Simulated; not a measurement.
**YN: what a guessed cell relaxes into**

Where does this trial cell of YN go when cell and atoms are let free?

Method: DFT PBE, scalar-relativistic, plane waves, PAW.

1 further run of the same task is left out (it didn't finish).

## 1. The system as given

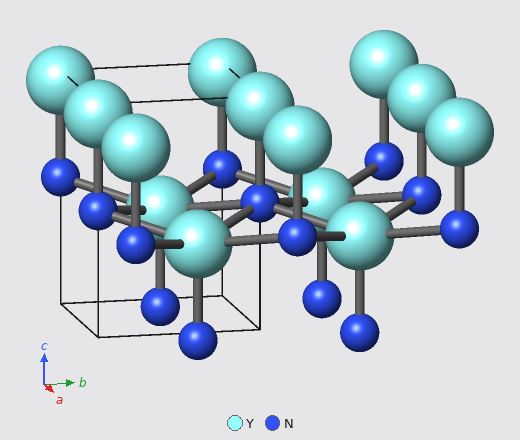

Start, viewed slightly off an axis; yttrium teal, nitrogen blue. 2×2×1 cells are drawn. Atoms on the faces are drawn again on the opposite ones. The cell drawn here is the conventional one.

Structure file:

```cif
data_structure
_symmetry_space_group_name_H-M 'I4mm'
_symmetry_Int_Tables_number 107
_cell_length_a 3.4298
_cell_length_b 3.4298
_cell_length_c 4.9299
_cell_angle_alpha 90.000
_cell_angle_beta 90.000
_cell_angle_gamma 90.000
_cell_volume 57.99
loop_
_atom_site_label
_atom_site_type_symbol
_atom_site_symmetry_multiplicity
_atom_site_Wyckoff_symbol
_atom_site_fract_x
_atom_site_fract_y
_atom_site_fract_z
_atom_site_occupancy
Y1 Y 2 a 0.50000 0.50000 0.45694 1
N1 N 2 a 0.50000 0.50000 0.04306 1
```

The guess is a distorted database cell: YN type (Fm-3m) distorted into a subgroup (I4mm, No. 107).

## 2. The guess as it stands, on a coarse mesh

Contents of input.yaml:

```yaml
crystal:
  lattice:
    - [-1.71492158, 1.71492158, 2.46496906]
    - [1.71492158, -1.71492158, 2.46496906]
    - [1.71492158, 1.71492158, -2.46496906]
  atoms:
    - { symbol: "Y", position: [0.95694074, 0.95694074, 0.0] }
    - { symbol: "N", position: [0.54305926, 0.54305926, 0.0] }
basis:
  ecutwfc: 420
kpoints:
  mp_grid: { grid: [8, 8, 8] }
hamiltonian:
  xc: pbe
scf:
  occupations: { method: gaussian, width: 0.1 }
  lower_state_search: "off"
output:
  forces: true
  stress: true
  eigenvalues: true
```

Run with:

```
$ dft run input.yaml --threads 1 --pin off --max-ram 2048MiB --backend cpu --events-out ev --progress --plain --runs-dir out
```

The program printed, cut to the lines that bear on the results:

```text
Warning: RAYON_NUM_THREADS=1 ignored (pool sized by the plan → 1); use --threads N
[...]
Pseudopotentials: kind: paw
Pseudopotential: Y, paw, valence charge 11, recommended cutoff 420 eV (normal), Y.paw
Pseudopotential: N, paw, valence charge 5, recommended cutoff 420 eV (normal), N.paw
Functional definition: PBE
[...]
Crystal: 2 atoms, lattice volume = 28.997 Å³
Basis set: ecut = 420 eV, 545 PW (Γ), exchange–correlation on 48×48×48 points (8 copies of the dense FFT grid, shifted against one another)
Bands: 12, of which v1, the nominal top of the filled ones, is band 8 counted from 1 (7 counted from 0)
Symmetry: 8 space group operations
Space group: I4mm (ITA 107), of the structure as read, at distance tolerance 3.1e-5 Å
[...]
SCF converged after 6 iterations
Free energy (F): -4235.668878 eV
[...]
E sigma→0 (E₀):  -4235.668878 eV
Entropy (-TS):   -0.000000 eV (-0.000 meV/atom)
Fermi energy:    12.013163 eV
[...]
--- Forces (eV/Å), atoms counted from 1 ---
  atom   1  Y     -0.00000000     0.00000000     2.99225439
  atom   2  N      0.00000000    -0.00000000    -2.99224872
[...]
--- Stress (GPa, compression-positive) ---
        2.188362      -0.000000      -0.000000
       -0.000000       2.188362      -0.000000
       -0.000000      -0.000000      32.922487
  P = ⅓ Tr σ = 12.4331 GPa (124.331 kbar)
--- Band table (eV; the first three rows and the last of 59) ---
  k-point 0: bands = ["-28.5556", "-8.4062", "-8.2115", "-8.2115", "-0.7265", "11.0860", "11.0860", "11.1339", "15.2240", "16.0448", "16.6561", "16.6561"]
[...]
```

Run time: 1.9 s. Hardware: 1 thread of Arm Neoverse V2, shared host; peak memory 0.35 GiB.

Read-out: pressure 12.4 GPa, largest force 2.99 eV/Å, gap on this mesh 0.60 eV. A guess like this is first relaxed loosely on the coarse mesh.

## 3. Coarse relaxation

input.yaml, as its differences from that of step 2:

```diff
@@ -21 +21,6 @@
   eigenvalues: true
+relax:
+  adjacent_minimum: "off"
+  f_tol: 0.04
+  max_steps: 70
+  cell: { stress_tol: 0.4 }
```

Run with:

```
$ dft run input.yaml --threads 1 --pin off --max-ram 2048MiB --backend cpu --events-out ev --progress --plain --runs-dir out
```

The program printed:

```text
Warning: RAYON_NUM_THREADS=1 ignored (pool sized by the plan → 1); use --threads N
Engine: dft, aarch64-unknown-linux-gnu
[... 4 set-up lines as earlier in the session ...]
  parameter kappa = 0.804
  parameter beta = 0.06672455060314922
  exchange = pbe_x(kappa = kappa, mu = beta*pi^2/3)
  correlation = pbe_c(beta = beta)
Crystal: 2 atoms, lattice volume = 28.997 Å³
Basis set: ecut = 420 eV, 545 PW (Γ), exchange–correlation on 48×48×48 points (8 copies of the dense FFT grid, shifted against one another)
Bands: 12, of which v1, the nominal top of the filled ones, is band 8 counted from 1 (7 counted from 0)
[... 2 set-up lines as earlier in the session ...]
k-points: 59 of 512 (time reversal used)
Non-local potential: Y, projectors of the file, l = 0: 3, l = 1: 2, l = 2: 2, l = 3: 1
Non-local potential: N, projectors of the file, l = 0: 2, l = 1: 2, l = 2: 1
PAW form: soft (Blöchl's): semilocal exchange-correlation on the pseudo side does not see the compensation charge
PAW one-centre angular grid: Y, 590 points (default); XC on 64 Gauss nodes
PAW one-centre angular grid: N, 110 points (default); XC on 64 Gauss nodes
Initial density: superposition of atomic densities (neutral atoms: chi_scale 0, normalization atom), corrected by the library's trained network
Initial wavefunctions: pseudopotential atomic-orbital guess
Functional: x = pbe(κ = 0.804, μ = 0.2195149727645171), c = pbe(β = 0.06672455060314922)
SCF iter   1: F=—  HF=-4235.668748 eV  |F-HF|=—  |Δ(HF+E_count)|=         —  Δρ=2.11e-3  dr2=7.30e-4  ethr=1.77e-3  ⟨swp⟩=5.2  Hψ=3656  notcnv=0
preconditioner: auto → none  [insulator: Δε(μ)=0.612 eV  Ē_g=17.032 eV  σ=0.100 eV  W_gap=1.00  n_scr=8 (ndim 8)  ℏωp=25.8 eV  f_vac=0.000  D(μ)=0.00/eV (n_scr^D=0)  ε∞_Penn≈3.3]
SCF iter   2: F=—  HF=-4235.668801 eV  |F-HF|=—  |Δ(HF+E_count)|=   5.34e-5  Δρ=9.89e-4  dr2=9.02e-5  ethr=4.56e-6  ⟨swp⟩=2.1  Hψ=1595  notcnv=0
SCF iter   3: F=—  HF=-4235.668866 eV  |F-HF|=—  |Δ(HF+E_count)|=   6.48e-5  Δρ=2.86e-4  dr2=7.65e-6  ethr=5.64e-7  ⟨swp⟩=2.6  Hψ=1057  notcnv=0
SCF iter   4: F=—  HF=-4235.668877 eV  |F-HF|=—  |Δ(HF+E_count)|=   1.12e-5  Δρ=4.55e-5  dr2=2.08e-7  ethr=4.78e-8  ⟨swp⟩=2.9  Hψ=1111  notcnv=0
iter 5 did not close the SCF: its close was put off for the readings that it lacked (scf_convergence_deferred on its scf_iter line)
SCF iter   5: F=-4235.668878 eV  HF=-4235.668878 eV  |F-HF|=1.87e-8  |Δ(HF+E_count)|=   5.56e-7  Δρ=9.25e-6  dr2=1.11e-8  ethr=1.30e-9  ⟨swp⟩=2.0  Hψ=1109  notcnv=0
SCF iter   6: F=-4235.668878 eV  HF=-4235.668878 eV  |F-HF|=7.28e-12  |Δ(HF+E_count)|=   2.17e-8  Δρ=9.13e-7  dr2=1.81e-10  ethr=6.97e-11  ⟨swp⟩=2.0  Hψ=2376  notcnv=0
SCF 1 converged in 6 iterations: F = -4235.668878 eV  dr2 = 1.81e-10
relax step   1: F+E_penalty+E_count = -4235.66887804 eV  Δ(F+E_penalty+E_count) = +0.000e0 eV  max|allowed force component| = 2.992e0 eV/Å  Δτ_max = 0.0000 Å  P = +12.433 GPa  Ω = 28.997 Å³  (6 SCF iters, dr2 threshold 1.00e-7 eV, accepted)
Crystal: 2 atoms, lattice volume = 30.534 Å³
Basis set: ecut = 420 eV, 593 PW (Γ), exchange–correlation on 48×48×48 points (8 copies of the dense FFT grid, shifted against one another)
Initial density: handed on by an earlier stage of this run
Initial wavefunctions: those handed on with the density
iter 1 solved again at ethr=4.20e-4 eV; its pass at ethr=3.10e-3 eV (dr2=6.72e-2 eV) is discarded
SCF iter   1: F=—  HF=-4235.979192 eV  |F-HF|=—  |Δ(HF+E_count)|=         —  Δρ=1.54e-2  dr2=6.53e-2  ethr=4.20e-4  ⟨swp⟩=1.0  Hψ=5184  notcnv=0
preconditioner: auto → none  [insulator: Δε(μ)=0.605 eV  Ē_g=16.764 eV  σ=0.100 eV  W_gap=1.00  n_scr=8 (ndim 8)  ℏωp=25.1 eV  f_vac=0.000  D(μ)=0.00/eV (n_scr^D=0)  ε∞_Penn≈3.2]
SCF iter   2: F=—  HF=-4235.961184 eV  |F-HF|=—  |Δ(HF+E_count)|=   1.80e-2  Δρ=4.97e-3  dr2=4.51e-3  ethr=4.08e-4  ⟨swp⟩=2.0  Hψ=1011  notcnv=0
SCF iter   3: F=—  HF=-4235.960525 eV  |F-HF|=—  |Δ(HF+E_count)|=   6.59e-4  Δρ=1.16e-3  dr2=1.39e-4  ethr=2.82e-5  ⟨swp⟩=2.8  Hψ=1090  notcnv=0
SCF iter   4: F=—  HF=-4235.960562 eV  |F-HF|=—  |Δ(HF+E_count)|=   3.75e-5  Δρ=1.42e-4  dr2=3.47e-6  ethr=8.70e-7  ⟨swp⟩=2.0  Hψ=1046  notcnv=0
iter 5 did not close the SCF: its close was put off for the readings that it lacked (scf_convergence_deferred on its scf_iter line)
SCF iter   5: F=-4235.960563 eV  HF=-4235.960563 eV  |F-HF|=3.38e-8  |Δ(HF+E_count)|=   8.63e-7  Δρ=3.02e-5  dr2=9.80e-8  ethr=2.17e-8  ⟨swp⟩=2.5  Hψ=1171  notcnv=0
SCF iter   6: F=-4235.960563 eV  HF=-4235.960563 eV  |F-HF|=1.23e-9  |Δ(HF+E_count)|=   4.97e-8  Δρ=3.93e-6  dr2=1.40e-9  ethr=6.13e-10  ⟨swp⟩=2.1  Hψ=2644  notcnv=0
SCF 2 converged in 6 iterations: F = -4235.960563 eV  dr2 = 1.40e-9
relax step   2: F+E_penalty+E_count = -4235.96056311 eV  Δ(F+E_penalty+E_count) = -2.917e-1 eV  max|allowed force component| = 1.031e0 eV/Å  Δτ_max = 0.0619 Å  P = -1.644 GPa  Ω = 30.534 Å³  energy of the carried Pulay correction = -2.688e-3 eV  (6 SCF iters, dr2 threshold 2.00e-7 eV, accepted)
Crystal: 2 atoms, lattice volume = 28.862 Å³
Basis set: ecut = 420 eV, 537 PW (Γ), exchange–correlation on 48×48×48 points (8 copies of the dense FFT grid, shifted against one another)
iter 1 solved again at ethr=1.66e-4 eV; its pass at ethr=3.10e-3 eV (dr2=2.66e-2 eV) is discarded
SCF iter   1: F=—  HF=-4236.057614 eV  |F-HF|=—  |Δ(HF+E_count)|=         —  Δρ=1.02e-2  dr2=2.75e-2  ethr=1.66e-4  ⟨swp⟩=1.0  Hψ=5222  notcnv=0
preconditioner: auto → none  [insulator: Δε(μ)=0.307 eV  Ē_g=17.057 eV  σ=0.100 eV  W_gap=0.97  n_scr=8 (ndim 8)  ℏωp=25.9 eV  f_vac=0.000  D(μ)=0.00/eV (n_scr^D=0)  ε∞_Penn≈3.3]
SCF iter   2: F=—  HF=-4236.051099 eV  |F-HF|=—  |Δ(HF+E_count)|=   6.51e-3  Δρ=4.32e-3  dr2=2.64e-3  ethr=1.66e-4  ⟨swp⟩=2.2  Hψ=879  notcnv=0
SCF iter   3: F=—  HF=-4236.050901 eV  |F-HF|=—  |Δ(HF+E_count)|=   1.98e-4  Δρ=9.86e-4  dr2=1.14e-4  ethr=1.65e-5  ⟨swp⟩=2.0  Hψ=977  notcnv=0
SCF iter   4: F=—  HF=-4236.050925 eV  |F-HF|=—  |Δ(HF+E_count)|=   2.36e-5  Δρ=1.05e-4  dr2=1.48e-6  ethr=7.11e-7  ⟨swp⟩=2.0  Hψ=1118  notcnv=0
iter 5 did not close the SCF: its close was put off for the readings that it lacked (scf_convergence_deferred on its scf_iter line)
SCF iter   5: F=-4236.050926 eV  HF=-4236.050926 eV  |F-HF|=3.85e-8  |Δ(HF+E_count)|=   6.89e-7  Δρ=2.86e-5  dr2=7.22e-8  ethr=9.26e-9  ⟨swp⟩=2.1  Hψ=1087  notcnv=0
SCF iter   6: F=-4236.050926 eV  HF=-4236.050926 eV  |F-HF|=2.06e-10  |Δ(HF+E_count)|=   4.93e-8  Δρ=2.86e-6  dr2=1.06e-9  ethr=4.51e-10  ⟨swp⟩=2.0  Hψ=2589  notcnv=0
SCF 3 converged in 6 iterations: F = -4236.050926 eV  dr2 = 1.06e-9
relax step   3: F+E_penalty+E_count = -4236.05092576 eV  Δ(F+E_penalty+E_count) = -9.036e-2 eV  max|allowed force component| = 4.020e-1 eV/Å  Δτ_max = 0.0840 Å  P = +4.491 GPa  Ω = 28.862 Å³  energy of the carried Pulay correction = +2.440e-4 eV  (6 SCF iters, dr2 threshold 2.00e-7 eV, accepted)
Crystal: 2 atoms, lattice volume = 29.597 Å³
Basis set: ecut = 420 eV, 561 PW (Γ), exchange–correlation on 48×48×48 points (8 copies of the dense FFT grid, shifted against one another)
iter 1 solved again at ethr=1.47e-4 eV; its pass at ethr=3.10e-3 eV (dr2=2.36e-2 eV) is discarded
SCF iter   1: F=—  HF=-4236.084584 eV  |F-HF|=—  |Δ(HF+E_count)|=         —  Δρ=8.59e-3  dr2=2.30e-2  ethr=1.47e-4  ⟨swp⟩=1.0  Hψ=5132  notcnv=0
preconditioner: auto → none  [insulator: Δε(μ)=0.156 eV  Ē_g=16.933 eV  σ=0.100 eV  W_gap=0.73  n_scr=8 (ndim 8)  ℏωp=25.5 eV  f_vac=0.000  D(μ)=0.06/eV (n_scr^D=0)  ε∞_Penn≈3.3]
SCF iter   2: F=—  HF=-4236.077917 eV  |F-HF|=—  |Δ(HF+E_count)|=   6.67e-3  Δρ=3.53e-3  dr2=2.12e-3  ethr=1.44e-4  ⟨swp⟩=2.1  Hψ=912  notcnv=0
SCF iter   3: F=—  HF=-4236.077737 eV  |F-HF|=—  |Δ(HF+E_count)|=   1.80e-4  Δρ=9.08e-4  dr2=1.03e-4  ethr=1.33e-5  ⟨swp⟩=2.0  Hψ=976  notcnv=0
SCF iter   4: F=—  HF=-4236.077757 eV  |F-HF|=—  |Δ(HF+E_count)|=   1.95e-5  Δρ=9.65e-5  dr2=1.46e-6  ethr=6.42e-7  ⟨swp⟩=2.0  Hψ=1057  notcnv=0
iter 5 did not close the SCF: its close was put off for the readings that it lacked (scf_convergence_deferred on its scf_iter line)
SCF iter   5: F=-4236.077757 eV  HF=-4236.077757 eV  |F-HF|=3.79e-8  |Δ(HF+E_count)|=   5.88e-7  Δρ=2.41e-5  dr2=5.22e-8  ethr=9.14e-9  ⟨swp⟩=2.6  Hψ=1209  notcnv=0
SCF iter   6: F=-4236.077757 eV  HF=-4236.077757 eV  |F-HF|=4.05e-10  |Δ(HF+E_count)|=   4.43e-8  Δρ=2.21e-6  dr2=4.89e-10  ethr=3.26e-10  ⟨swp⟩=1.3  Hψ=2238  notcnv=0
the search or the solves at the SCF's close seem to have found levels that the self-consistency loop had missed (the run counts 2). By its estimate they hold under 1e-12 electrons; where the run keeps them, the occupations were computed again with them
SCF 4 converged in 6 iterations: F = -4236.077757 eV  dr2 = 4.89e-10
relax step   4: F+E_penalty+E_count = -4236.07775716 eV  Δ(F+E_penalty+E_count) = -2.683e-2 eV  max|allowed force component| = 3.533e-3 eV/Å  Δτ_max = 0.0643 Å  P = -0.447 GPa  Ω = 29.597 Å³  energy of the carried Pulay correction = -1.066e-3 eV  (6 SCF iters, dr2 threshold 2.00e-7 eV, accepted)
Crystal: 2 atoms, lattice volume = 29.523 Å³
iter 1 solved again at ethr=3.15e-7 eV; its pass at ethr=3.10e-3 eV (dr2=5.04e-5 eV) is discarded
SCF iter   1: F=—  HF=-4236.078027 eV  |F-HF|=—  |Δ(HF+E_count)|=         —  Δρ=3.99e-4  dr2=5.06e-5  ethr=3.15e-7  ⟨swp⟩=2.2  Hψ=4664  notcnv=0
preconditioner: auto → none  [insulator: Δε(μ)=0.211 eV  Ē_g=16.954 eV  σ=0.100 eV  W_gap=0.86  n_scr=8 (ndim 8)  ℏωp=25.6 eV  f_vac=0.000  D(μ)=0.04/eV (n_scr^D=0)  ε∞_Penn≈3.3]
SCF iter   2: F=—  HF=-4236.078011 eV  |F-HF|=—  |Δ(HF+E_count)|=   1.60e-5  Δρ=1.29e-4  dr2=3.55e-6  ethr=3.15e-7  ⟨swp⟩=2.0  Hψ=866  notcnv=0
iter 3 did not close the SCF: its close was put off for the readings that it lacked (scf_convergence_deferred on its scf_iter line)
SCF iter   3: F=-4236.078010 eV  HF=-4236.078010 eV  |F-HF|=3.51e-10  |Δ(HF+E_count)|=   5.78e-7  Δρ=3.08e-5  dr2=1.69e-7  ethr=2.22e-8  ⟨swp⟩=2.5  Hψ=898  notcnv=0
iter 4 did not close the SCF: its close was put off for the readings that it lacked (scf_convergence_deferred on its scf_iter line)
SCF iter   4: F=-4236.078010 eV  HF=-4236.078010 eV  |F-HF|=1.18e-9  |Δ(HF+E_count)|=   1.39e-8  Δρ=5.64e-6  dr2=5.62e-9  ethr=1.06e-9  ⟨swp⟩=2.3  Hψ=1090  notcnv=0
iter 5 did not close the SCF: its close was put off for the readings that it lacked (scf_convergence_deferred on its scf_iter line)
SCF iter   5: F=-4236.078010 eV  HF=-4236.078010 eV  |F-HF|=4.37e-11  |Δ(HF+E_count)|=  1.49e-10  Δρ=1.20e-6  dr2=1.90e-10  ethr=3.51e-11  ⟨swp⟩=2.6  Hψ=1152  notcnv=0
SCF iter   6: F=-4236.078010 eV  HF=-4236.078010 eV  |F-HF|=1.82e-12  |Δ(HF+E_count)|=  7.46e-11  Δρ=1.89e-7  dr2=4.97e-12  ethr=1.19e-12  ⟨swp⟩=1.0  Hψ=2116  notcnv=0
the search or the solves at the SCF's close seem to have found levels that the self-consistency loop had missed (the run counts 1). By its estimate they hold under 1e-12 electrons; where the run keeps them, the occupations were computed again with them
SCF 5 converged in 6 iterations: F = -4236.078010 eV  dr2 = 4.97e-12
relax step   5: F+E_penalty+E_count = -4236.07801032 eV  Δ(F+E_penalty+E_count) = -2.532e-4 eV  max|allowed force component| = 4.194e-4 eV/Å  Δτ_max = 0.0018 Å  P = -0.041 GPa  Ω = 29.523 Å³  energy of the carried Pulay correction = -9.351e-4 eV  (6 SCF iters, dr2 threshold 2.00e-7 eV, accepted)
Initial wavefunctions: pseudopotential atomic-orbital guess (no wavefunctions were taken with the density)
iter 1 solved again at ethr=5.82e-8 eV; its pass at ethr=3.10e-3 eV (dr2=9.32e-6 eV) is discarded
SCF iter   1: F=—  HF=-4236.079139 eV  |F-HF|=—  |Δ(HF+E_count)|=         —  Δρ=1.02e-4  dr2=4.92e-7  ethr=5.82e-8  ⟨swp⟩=3.1  Hψ=5803  notcnv=0
preconditioner: auto → none  [insulator: Δε(μ)=0.207 eV  Ē_g=16.953 eV  σ=0.100 eV  W_gap=0.86  n_scr=8 (ndim 8)  ℏωp=25.6 eV  f_vac=0.000  D(μ)=0.04/eV (n_scr^D=0)  ε∞_Penn≈3.3]
SCF iter   2: F=—  HF=-4236.079136 eV  |F-HF|=—  |Δ(HF+E_count)|=   2.81e-6  Δρ=4.80e-5  dr2=7.02e-8  ethr=3.07e-9  ⟨swp⟩=2.0  Hψ=944  notcnv=0
SCF iter   3: F=—  HF=-4236.079137 eV  |F-HF|=—  |Δ(HF+E_count)|=   4.79e-7  Δρ=8.22e-6  dr2=2.00e-9  ethr=4.39e-10  ⟨swp⟩=2.0  Hψ=944  notcnv=0
iter 4 did not close the SCF: its close was put off for the readings that it lacked (scf_convergence_deferred on its scf_iter line)
SCF iter   4: F=-4236.079137 eV  HF=-4236.079137 eV  |F-HF|=3.73e-11  |Δ(HF+E_count)|=   1.64e-8  Δρ=5.06e-7  dr2=2.36e-11  ethr=1.25e-11  ⟨swp⟩=2.2  Hψ=1030  notcnv=0
iter 5 did not close the SCF: its close was put off for the readings that it lacked (scf_convergence_deferred on its scf_iter line)
SCF iter   5: F=-4236.079137 eV  HF=-4236.079137 eV  |F-HF|=9.09e-13  |Δ(HF+E_count)|=  4.37e-11  Δρ=7.29e-8  dr2=5.35e-13  ethr=1.00e-12  ⟨swp⟩=1.0  Hψ=708  notcnv=0
SCF iter   6: F=-4236.079137 eV  HF=-4236.079137 eV  |F-HF|=0.00e0  |Δ(HF+E_count)|=  9.09e-13  Δρ=9.95e-9  dr2=1.58e-14  ethr=1.00e-12  ⟨swp⟩=1.0  Hψ=1652  notcnv=0
SCF 6 converged in 6 iterations: F = -4236.079137 eV  dr2 = 1.58e-14
relax step   6: F+E_penalty+E_count = -4236.07913693 eV  Δ(F+E_penalty+E_count) = -1.127e-3 eV  max|allowed force component| = 4.202e-4 eV/Å  Δτ_max = 0.0000 Å  P = +0.015 GPa  Ω = 29.523 Å³  stress off target by 5.05e-2 GPa  SCF on the basis re-selected at this cell (its energy is not comparable with the rows above)  (6 SCF iters)
basis re-selected at this cell: Δ(F+E_penalty+E_count) = -1.127e-3 eV, ΔP = +0.056 GPa vs the last step (what re-selecting the basis moved, of the pressure what is left beyond the Pulay correction that the steps carried, after the strain that the cell walked since its last selection, with what the two solves' SCF thresholds leave and, on support functions, any second-order correction that the steps lacked; it is no measure of the basis error at this ecutwfc). This SCF's stress stands 5.05e-2 GPa from its target on what of the cell is left free (relax.cell.stress_tol is 4.00e-1 GPa) and its largest allowed force component is 4.20e-4 eV/Å (relax.f_tol is 4.00e-2 eV/Å): within both
SCF converged after 6 iterations
Free energy (F): -4236.079137 eV
Harris-Foulkes:  -4236.079137 eV  (|F-HF|=0.00e0)
Internal energy: -4236.078912 eV  (E = F + TS)
E sigma→0 (E₀):  -4236.079025 eV
Entropy (-TS):   -0.000225 eV (-0.112 meV/atom)
Fermi energy:    11.930372 eV
--- Per-component energies (eV) ---
  E_band       = -52.538752
  E_kinetic    = 436.836132
  E_local      = -609.366801  (includes V_loc(G=0)·N_el)
  E_nonlocal   = 94.702132
  E_hartree    = 187.625864
  E_xc         = -235.541484
  E_vxc        = -278.261776  (∫ρ·V_xc dr)
  E_paw        = -2952.086090  (= ΣΔE_a)
  E_vpaw       = -71.700263  (= ΣTr[D̂ρ^β])
  E_aug_tail   = 0.000096  (compensation charges beyond the density's cutoff)
  E_ewald      = -1158.248761
  E_smearing   = -0.000225  (= −TS)
  E_closure    = 0.000000  (closes the sum)
  Σ components = -4236.079137   (vs F -4236.079137, Δ=0.00e0)
--- Forces (eV/Å), atoms counted from 1 ---
  atom   1  Y     -0.00000000     0.00000000     0.00042026
  atom   2  N      0.00000000     0.00000000    -0.00042024
  max |Σ_I F_I| component: 1.94e-8 eV/Å
--- Stress (GPa, compression-positive) ---
       -0.002450       0.000000      -0.000000
        0.000000      -0.002450      -0.000000
       -0.000000      -0.000000       0.050478
  P = ⅓ Tr σ = 0.0152 GPa (0.152 kbar)
--- Band table (eV; the first three rows and the last of 59) ---
  k-point 0: bands = ["-29.0187", "-8.6809", "-8.6809", "-8.6807", "-1.0366", "11.8261", "11.8261", "11.8271", "14.9522", "14.9522", "14.9542", "15.8995"]
  k-point 1: bands = ["-28.9967", "-8.8535", "-8.7276", "-8.7274", "-0.7299", "10.3888", "11.5610", "11.5619", "14.3088", "15.8482", "15.8500", "16.4425"]
  k-point 2: bands = ["-28.9436", "-9.1845", "-8.8393", "-8.8393", "-0.3300", "9.2260", "11.3236", "11.3246", "13.1748", "17.2904", "17.6656", "17.6748"]
  k-point 58: bands = ["-28.8682", "-9.4988", "-8.9954", "-8.9954", "-0.6194", "10.3094", "11.4285", "11.4285", "12.0338", "18.6166", "18.9464", "19.6557"]
--- Relaxed structure (5 steps of the walk, 5 accepted, 1 SCFs on fresh bases) ---
  F+E_penalty+E_count = -4236.07913693 eV   max|allowed force component| = 4.202e-4 eV/Å   (the final SCF, on the basis selected at the relaxed cell)
  cell:  # Å, volume = 29.5230 Å³
    - [-1.7347164008139286, 1.7347164008139286, 2.452697388834311]
    - [1.7347164008139286, -1.7347164008139286, 2.452697388834311]
    - [1.7347164008139286, 1.7347164008139286, -2.452697388834311]
  atoms:
    - { symbol: Y, position: [0.9999543737952228, 0.9999543737952228, 1.2059181008413872e-33] }
    - { symbol: N, position: [0.5000456262047771, 0.5000456262047771, 1.466419957367592e-33] }
```

Wall time 14 s (1 thread of Arm Neoverse V2, shared host); peak memory 0.37 GiB.

The steps of the relaxation:

| step | E - E(step 1) (eV/cell) | largest force component (eV/Å) | pressure (GPa) | volume (Å³) |
| --- | --- | --- | --- | --- |
| 1 | 0.0000 | 2.9923 | 12.43 | 29.00 |
| 2 | -0.2917 | 1.0310 | -1.64 | 30.53 |
| 3 | -0.3820 | 0.4020 | 4.49 | 28.86 |
| 4 | -0.4089 | 0.0035 | -0.45 | 29.60 |
| 5 | -0.4091 | 0.0004 | -0.04 | 29.52 |
| 6 | -0.4103 | 0.0004 | 0.02 | 29.52 |

Step 1 is the start. Step 6 repeats the geometry before it on a plane-wave basis chosen anew for that cell, so its energy need not be comparable with the rows above.

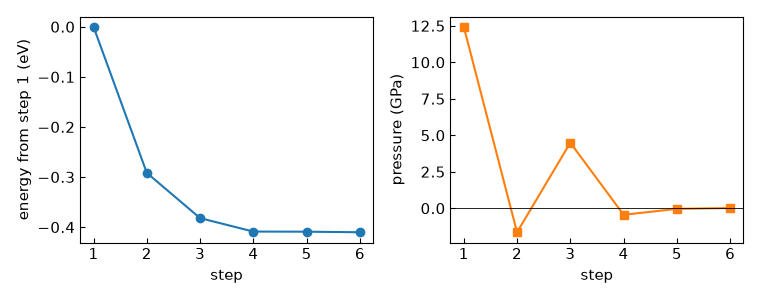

Energy and pressure along the relaxation.

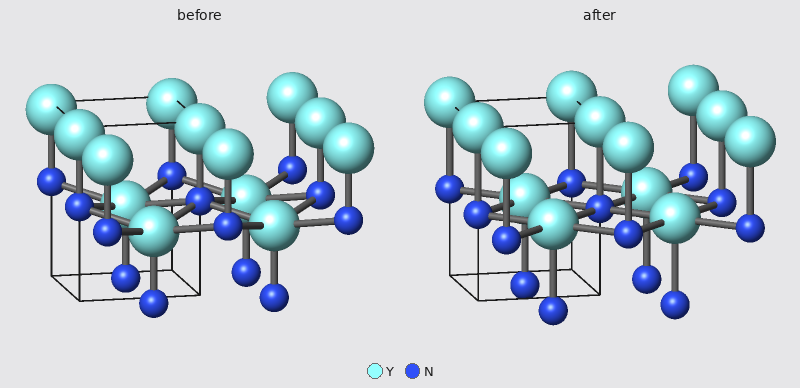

Before and after, at one scale.

Lengths and angles in the start's conventional setting:

|  | before | after | change |
| --- | --- | --- | --- |
| a (Å) | 3.430 | 3.469 | +1.2 % |
| b (Å) | 3.430 | 3.469 | +1.2 % |
| c (Å) | 4.930 | 4.905 | -0.5 % |
| volume (Å³/atom) | 14.50 | 14.76 | +1.8 % |
| shortest distance (Å) | 2.040 | 2.452 | +20.2 % |
| space group (0.01 Å) | I4mm | Fm-3m | changed |

Forces and stress were held to the start's 8 operations: a distortion of lower symmetry was not tested.

[end of part 1 of 2]
